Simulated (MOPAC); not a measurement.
# GeH2Br: geometry relaxation

GeH2Br, multiplicity 2, SMILES [GeH2][Br], computed with PM6-DH+, unrestricted, dispersion DH+, COSMO solvent water (MOPAC 23.2.5).

The atoms were displaced at random from an optimised geometry.

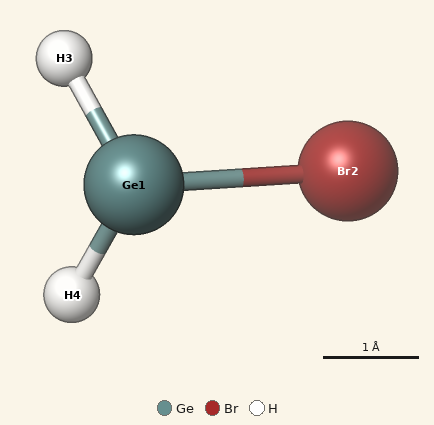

Fig. 1: The starting structure (ball-and-stick view, seen on its broad side; atoms are numbered from 1 in the order of the input). Sticks mark near contacts.

## Input file (mol.mop)
```
PM6-DH+ GNORM=0.5 EPS=78.4 UHF EF DOUBLET CYCLES=300 AUX(PRECISION=6) THREADS=1
BrGeH2, PM6-DH+

Ge     0.082848 +1    -0.429448 +1    -0.307651 +1
Br     1.090057 +1     0.327048 +1     1.696310 +1
H     -1.477971 +1    -0.524085 +1    -0.058338 +1
H      0.334673 +1     0.566614 +1    -1.388434 +1
```

Run on 1 thread of Arm Neoverse V2, 24 GiB of memory available, shared host.

Launched with:
```bash
mopac mol.mop
```

## The program's output
```
MOPAC v23.2.5
PM6-DH+ CALCULATION RESULTS

 *  PM6-DH+    - CORRECT DISPERSION AND HYDROGEN BOND TERMS USING PM6-DH+
 *  DOUBLET    - SPIN STATE DEFINED AS A DOUBLET
 *  UHF        - UNRESTRICTED HARTREE-FOCK CALCULATION
 *  EPS=78.4   - USE COSMO IMPLICIT SOLVATION MODEL
 *  EF         - USE EF ROUTINE FOR MINIMUM SEARCH
 *  THREADS=1  - MULTI-THREADING NOT USED
 *  CYCLES=    - DO A MAXIMUM OF 300 STEPS
 *  GNORM      - EXIT WHEN GRADIENT NORM DROPS BELOW 0.500
 *  AUX        - OUTPUT AUXILIARY INFORMATION
PM6-DH+ GNORM=0.5 EPS=78.4 UHF EF DOUBLET CYCLES=300 AUX(PRECISION=6) THREADS=1
 BrGeH2, PM6-DH+

   ATOM   CHEMICAL          X               Y               Z
  NUMBER   SYMBOL      (ANGSTROMS)     (ANGSTROMS)     (ANGSTROMS)

     1      Ge          0.08284800  *  -0.42944800  *  -0.30765100  *
     2      Br          1.09005700  *   0.32704800  *   1.69631000  *
     3       H         -1.47797100  *  -0.52408500  *  -0.05833800  *
     4       H          0.33467300  *   0.56661400  *  -1.38843400  *

          CARTESIAN COORDINATES

    NO.       ATOM           X           Y           Z

     1        Ge          0.0828     -0.4294     -0.3077
     2        Br          1.0901      0.3270      1.6963
     3         H         -1.4780     -0.5241     -0.0583
     4         H          0.3347      0.5666     -1.3884

 "Third-Generation Hydrogen-Bonding Corrections for Semiempirical QM Methods and Force Fields"

           Empirical Formula: H2 Ge Br  =     4 atoms

      MOLECULAR POINT GROUP   :   Cs

 DOUBLET STATE CALCULATION

          UHF CALCULATION, NO. OF ALPHA ELECTRONS =    7
                           NO. OF BETA  ELECTRONS =    6

          Geometry optimization using EF

          *********************************************
          *                                           *
          *                 WARNING                   *
          *                                           *
          *********************************************

          Dispersion parameters missing for Germanium

          *********************************************
          *                                           *
          *              END OF WARNING               *
          *                                           *
          *********************************************

          DIAGONAL MATRIX USED AS START HESSIAN
```

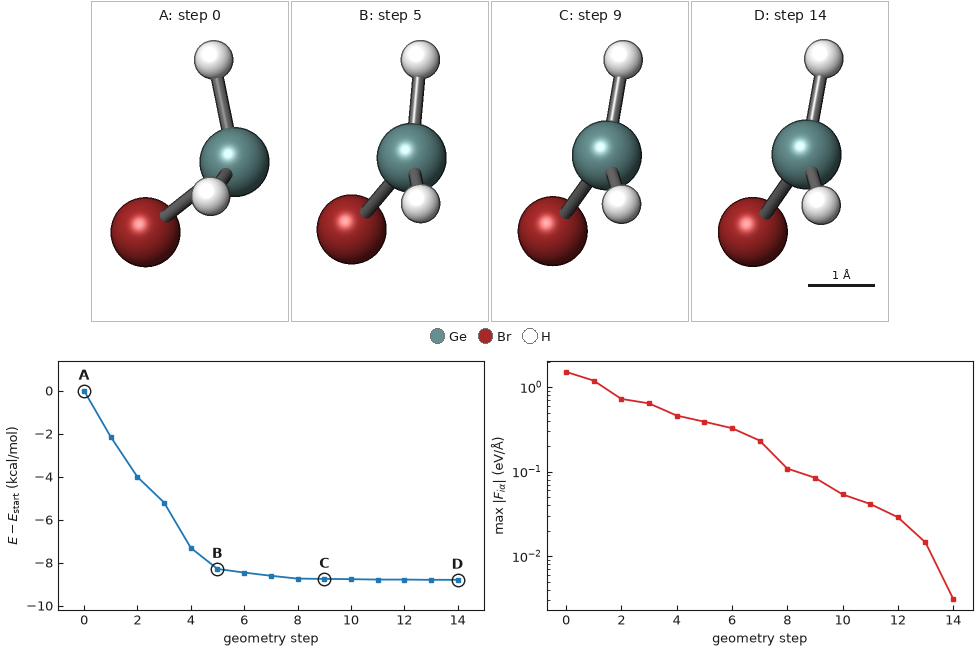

Fig. 2: Frames of the relaxation (ball-and-stick view, seen at an oblique angle) above the curves, on which the letters mark them (steps are counted from 0).

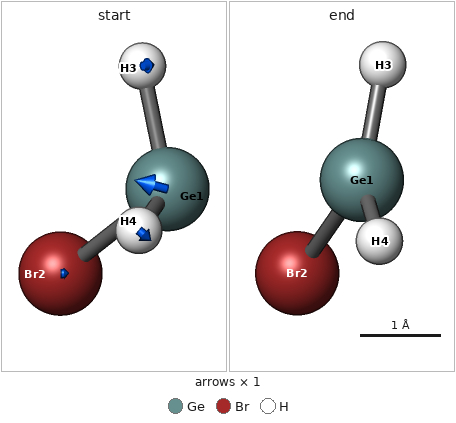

Fig. 3: Before (left) and after (right) the relaxation, at one scale (ball-and-stick view, seen at an oblique angle). The blue arrows give the displacements, at true length. The energy falls by 8.79 kcal/mol in 14 geometry steps. Largest force component: 1.5 eV/Å at the start, 0.0031 eV/Å at the end. Ge1 moves most after the best rigid fit: 0.45 Å. By element the largest moves are Ge 0.45 Å, H 0.21 Å, Br 0.11 Å. Among the contacts that change: Ge1–Br2 2.367 → 2.240 Å, Ge1–H3 1.583 → 1.499 Å, Ge1–H4 1.491 → 1.498 Å. Among the angles that change: H3–Ge1–H4 108.7° → 128.4°, Br2–Ge1–H3 107.8° → 115.9°, Br2–Ge1–H4 109.2° → 115.7°. (Atoms are counted from 1 in the order of the input.)

```
 CYCLE:     1 TIME:   0.000 TIME LEFT:  2.00D  GRAD.:    58.809 HEAT:  23.96440
 CYCLE:     2 TIME:   0.000 TIME LEFT:  2.00D  GRAD.:    46.443 HEAT:  21.81985
 CYCLE:     3 TIME:   0.008 TIME LEFT:  2.00D  GRAD.:    29.050 HEAT:  19.95478
 CYCLE:     4 TIME:   0.000 TIME LEFT:  2.00D  GRAD.:    25.545 HEAT:  18.76363
 CYCLE:     5 TIME:   0.000 TIME LEFT:  2.00D  GRAD.:    19.093 HEAT:  16.65844
 CYCLE:     6 TIME:   0.008 TIME LEFT:  2.00D  GRAD.:    15.132 HEAT:  15.67696
 CYCLE:     7 TIME:   0.000 TIME LEFT:  2.00D  GRAD.:     9.897 HEAT:  15.50854
 CYCLE:     8 TIME:   0.000 TIME LEFT:  2.00D  GRAD.:     6.962 HEAT:  15.36005
 CYCLE:     9 TIME:   0.000 TIME LEFT:  2.00D  GRAD.:     3.766 HEAT:  15.22762
 CYCLE:    10 TIME:   0.008 TIME LEFT:  2.00D  GRAD.:     3.040 HEAT:  15.21443
 CYCLE:    11 TIME:   0.000 TIME LEFT:  2.00D  GRAD.:     2.430 HEAT:  15.20172
 CYCLE:    12 TIME:   0.000 TIME LEFT:  2.00D  GRAD.:     1.322 HEAT:  15.18288
 CYCLE:    13 TIME:   0.000 TIME LEFT:  2.00D  GRAD.:     1.159 HEAT:  15.18275
 CYCLE:    14 TIME:   0.008 TIME LEFT:  2.00D  GRAD.:     0.506 HEAT:  15.17086
 CYCLE:    15 TIME:   0.000 TIME LEFT:  2.00D  GRAD.:     0.147 HEAT:  15.17237

     GRADIENT =  0.14673 IS LESS THAN CUTOFF =  0.50000

 -------------------------------------------------------------------------------
 PM6-DH+ GNORM=0.5 EPS=78.4 UHF EF DOUBLET CYCLES=300 AUX(PRECISION=6) THREADS=1
 BrGeH2, PM6-DH+

     GEOMETRY OPTIMISED USING EIGENVECTOR FOLLOWING (EF).
     SCF FIELD WAS ACHIEVED

                              PM6-DH+ CALCULATION

          FINAL HEAT OF FORMATION =         15.17237 KCAL/MOL =      63.48118 KJ/MOL
          VAN DER WAALS AREA      =        101.79 SQUARE ANGSTROMS

          DIELECTRIC ENERGY       =         -0.11044 EV
          COSMO AREA              =        101.79 SQUARE ANGSTROMS
          COSMO VOLUME            =         89.79 CUBIC ANGSTROMS

          GRADIENT NORM           =          0.14673          =       0.07336 PER ATOM
          IONIZATION POTENTIAL    =          8.002637 EV
          ALPHA SOMO LUMO (EV)    =         -8.003 -1.417
          BETA  SOMO LUMO (EV)    =        -10.997 -2.110
          NO. OF ALPHA ELECTRONS  =          7
          NO. OF BETA  ELECTRONS  =          6
          MOLECULAR WEIGHT        =        154.5098         POINT GROUP:  C2v

          MOLECULAR DIMENSIONS (Angstroms)

            Atom       Atom       Distance
            H     3   Br     2     3.19266
            H     4   Br     2     2.44393
           Ge     1    H     3     0.00412

          SCF CALCULATIONS        =         17

          WALL-CLOCK TIME         =      0.039 SECONDS
          COMPUTATION TIME        =      0.039 SECONDS

   ATOM   CHEMICAL          X               Y               Z
  NUMBER   SYMBOL      (ANGSTROMS)     (ANGSTROMS)     (ANGSTROMS)

     1      Ge          0.01841872  *  -0.27105555  *  -0.24106729  *
     2      Br          1.08807106  *   0.27859462  *   1.64823239  *
     3       H         -1.26181026  *  -1.03110931  *  -0.07101279  *
     4       H          0.68297513  *   0.16085684  *  -1.51274967  *

                             CARTESIAN COORDINATES

   1   Ge        0.018418716    -0.271055548    -0.241067292
   2   Br        1.088071060     0.278594619     1.648232391
   3    H       -1.261810257    -1.031109310    -0.071012794
   4    H        0.682975129     0.160856843    -1.512749669

           Empirical Formula: H2 Ge Br  =     4 atoms

      MOLECULAR POINT GROUP   :   C2v

          ALPHA EIGENVALUES
 -27.62705 -19.00238 -13.55509 -12.68387 -12.07159 -11.02330  -8.00264  -1.41675
   2.58193   2.67358 113.41560 113.49681 113.54402 113.57886 113.62490

           BETA EIGENVALUES
 -27.47600 -18.88077 -13.45790 -12.62398 -11.65562 -10.99746  -2.10992  -1.17900
   2.57235   2.74386 113.43129 113.52683 113.53519 113.75875 113.77096

              NET ATOMIC CHARGES AND DIPOLE CONTRIBUTIONS

  ATOM NO.   TYPE          CHARGE      No. of ELECS.   s-Pop       p-Pop       d-Pop
    1         Ge          -0.139016        4.1390     1.24269     2.89633
    2         Br          -0.178703        7.1787     1.97756     5.19679     0.00436
    3          H           0.158807        0.8412     0.84119
    4          H           0.158911        0.8411     0.84109
 DIPOLE           X         Y         Z       TOTAL
 POINT-CHG.    -1.387    -0.722    -2.463     2.917
 HYBRID         0.416     0.207     0.733     0.868
 SUM           -0.971    -0.515    -1.729     2.049

          ATOMIC ORBITAL ELECTRON POPULATIONS

     Atom    s        px        py        pz      x^2-y^2     xz        z^2       yz        xy
    1 Ge   1.24269   0.99956   1.04611   0.85066
    2 Br   1.97756   1.81237   1.90795   1.47647   0.00023   0.00159   0.00149   0.00072   0.00032
    3  H   0.84119
    4  H   0.84109

                    (SZ)    =    0.500000
                    (S**2)  =    0.752511

          ATOMIC ORBITAL SPIN POPULATIONS

    Atom   Total    s     px     py     pz   x^2-y^2  xz     z^2    yz     xy
         Atomic
    1 Ge  1.0169  0.015  0.262  0.706  0.034
    2 Br  0.0333  0.001  0.009  0.044 -0.021  0.000  0.000  0.000  0.000  0.000
    3  H -0.0251 -0.025
    4  H -0.0251 -0.025

 *                    *
 * JOB ENDED NORMALLY *
 *                    *

 TOTAL JOB TIME:             0.04 SECONDS

 == MOPAC DONE ==
```

## Trajectory as extended XYZ (Å, eV, eV/Å), 15 frames, from step=0 to step=14
```
4
Properties=species:S:1:pos:R:3:forces:R:3 step=0 energy=1.03920
Ge    0.0828   -0.4294   -0.3077   -1.5143   0.8013   0.9961
Br    1.0901    0.3270    1.6963   -0.2081  -0.3745  -0.5907
H    -1.4780   -0.5241   -0.0583    1.2231  -0.3942  -0.0302
H     0.3347    0.5666   -1.3884    0.4993  -0.0326  -0.3753
4
Properties=species:S:1:pos:R:3:forces:R:3 step=1 energy=0.94620
Ge    0.0912   -0.4114   -0.2662   -1.0811   1.1927  -0.2309
Br    1.0766    0.3132    1.6650   -0.0014  -0.2215  -0.1994
H    -1.4449   -0.5538   -0.0861    0.7723  -0.3726   0.0735
H     0.3506    0.5660   -1.4340    0.3102  -0.5987   0.3569
4
Properties=species:S:1:pos:R:3:forces:R:3 step=2 energy=0.86532
Ge    0.0920   -0.3869   -0.2373   -0.5309   0.7243  -0.4597
Br    1.0667    0.3011    1.6388    0.2411  -0.0442   0.2943
H    -1.3922   -0.6028   -0.1079   -0.0786  -0.4301   0.1810
H     0.3788    0.5147   -1.4243    0.3684  -0.2500  -0.0156
4
Properties=species:S:1:pos:R:3:forces:R:3 step=3 energy=0.81367
Ge    0.0813   -0.3738   -0.2424    0.0007   0.6416  -0.2944
Br    1.0707    0.2993    1.6454    0.1756  -0.0529   0.1646
H    -1.3653   -0.6523   -0.0981   -0.5236  -0.4558   0.2054
H     0.4076    0.4699   -1.4493    0.3473  -0.1329  -0.0757
4
Properties=species:S:1:pos:R:3:forces:R:3 step=4 energy=0.72238
Ge    0.0656   -0.3388   -0.2478    0.1666   0.4607  -0.2195
Br    1.0743    0.2914    1.6531    0.1035  -0.0234   0.0043
H    -1.3345   -0.7743   -0.0534   -0.4550  -0.3325   0.1161
H     0.4779    0.3647   -1.5166    0.1848  -0.1048   0.0991
4
Properties=species:S:1:pos:R:3:forces:R:3 step=5 energy=0.67982
Ge    0.0491   -0.2918   -0.2507   -0.3247   0.0162  -0.1748
Br    1.0765    0.2800    1.6566    0.0648   0.0166  -0.0985
H    -1.3042   -0.9329    0.0023    0.2997   0.0908  -0.1161
H     0.5682    0.2262   -1.5787   -0.0398  -0.1236   0.3895
4
Properties=species:S:1:pos:R:3:forces:R:3 step=6 energy=0.67251
Ge    0.0476   -0.2941   -0.2519   -0.3266  -0.0394   0.1471
Br    1.0778    0.2812    1.6561    0.0549   0.0059  -0.0852
H    -1.3022   -0.9271   -0.0094    0.1641   0.0188  -0.0699
H     0.5671    0.2291   -1.5525    0.1075   0.0148   0.0079
4
Properties=species:S:1:pos:R:3:forces:R:3 step=7 energy=0.66607
Ge    0.0420   -0.2859   -0.2471   -0.2332  -0.0503   0.0959
Br    1.0787    0.2793    1.6523    0.0699   0.0247  -0.0222
H    -1.2863   -0.9550   -0.0230    0.0550  -0.0119  -0.0402
H     0.5911    0.2043   -1.5465    0.1083   0.0375  -0.0335
4
Properties=species:S:1:pos:R:3:forces:R:3 step=8 energy=0.66033
Ge    0.0222   -0.2634   -0.2412    0.0022  -0.0589  -0.0939
Br    1.0850    0.2755    1.6498    0.0251   0.0317  -0.0106
H    -1.2462   -1.0407   -0.0549   -0.0176   0.0105  -0.0043
H     0.6632    0.1326   -1.5414   -0.0097   0.0166   0.1088
4
Properties=species:S:1:pos:R:3:forces:R:3 step=9 energy=0.65976
Ge    0.0253   -0.2706   -0.2432    0.0017   0.0060   0.0261
Br    1.0848    0.2774    1.6509    0.0224   0.0136  -0.0285
H    -1.2560   -1.0170   -0.0546   -0.0847  -0.0542   0.0105
H     0.6484    0.1538   -1.5352    0.0606   0.0347  -0.0081
4
Properties=species:S:1:pos:R:3:forces:R:3 step=10 energy=0.65921
Ge    0.0232   -0.2684   -0.2429   -0.0160  -0.0188   0.0330
Br    1.0855    0.2771    1.6506    0.0159   0.0130  -0.0270
H    -1.2536   -1.0266   -0.0573   -0.0537  -0.0305   0.0070
H     0.6568    0.1473   -1.5325    0.0538   0.0364  -0.0130
4
Properties=species:S:1:pos:R:3:forces:R:3 step=11 energy=0.65839
Ge    0.0178   -0.2646   -0.2412   -0.0135  -0.0414   0.0013
Br    1.0876    0.2768    1.6492    0.0017   0.0098  -0.0118
H    -1.2493   -1.0463   -0.0681   -0.0071   0.0064   0.0069
H     0.6796    0.1371   -1.5234    0.0189   0.0252   0.0036
4
Properties=species:S:1:pos:R:3:forces:R:3 step=12 energy=0.65839
Ge    0.0183   -0.2662   -0.2414   -0.0147  -0.0289   0.0111
Br    1.0876    0.2772    1.6492    0.0018   0.0065  -0.0122
H    -1.2520   -1.0419   -0.0680   -0.0096   0.0001   0.0062
H     0.6783    0.1423   -1.5218    0.0225   0.0223  -0.0051
4
Properties=species:S:1:pos:R:3:forces:R:3 step=13 energy=0.65787
Ge    0.0171   -0.2711   -0.2409    0.0145   0.0031   0.0034
Br    1.0888    0.2789    1.6481   -0.0102  -0.0049   0.0015
H    -1.2619   -1.0333   -0.0746    0.0000   0.0002   0.0041
H     0.6879    0.1613   -1.5089   -0.0043   0.0016  -0.0090
4
Properties=species:S:1:pos:R:3:forces:R:3 step=14 energy=0.65794
Ge    0.0184   -0.2711   -0.2411    0.0011  -0.0025  -0.0026
Br    1.0881    0.2786    1.6482   -0.0026  -0.0004   0.0012
H    -1.2618   -1.0311   -0.0710    0.0031   0.0012   0.0008
H     0.6830    0.1609   -1.5128   -0.0016   0.0017   0.0007
```

## Summary

```csv
quantity,value
outcome,converged
heat of formation,15.17 kcal/mol
basis functions,15
largest force,0.004 eV/Å
⟨S²⟩,0.753
dipole moment,2.05 D
peak memory,0.11 GiB
```

## Notes

MOPAC's energies along a path are heats of formation.
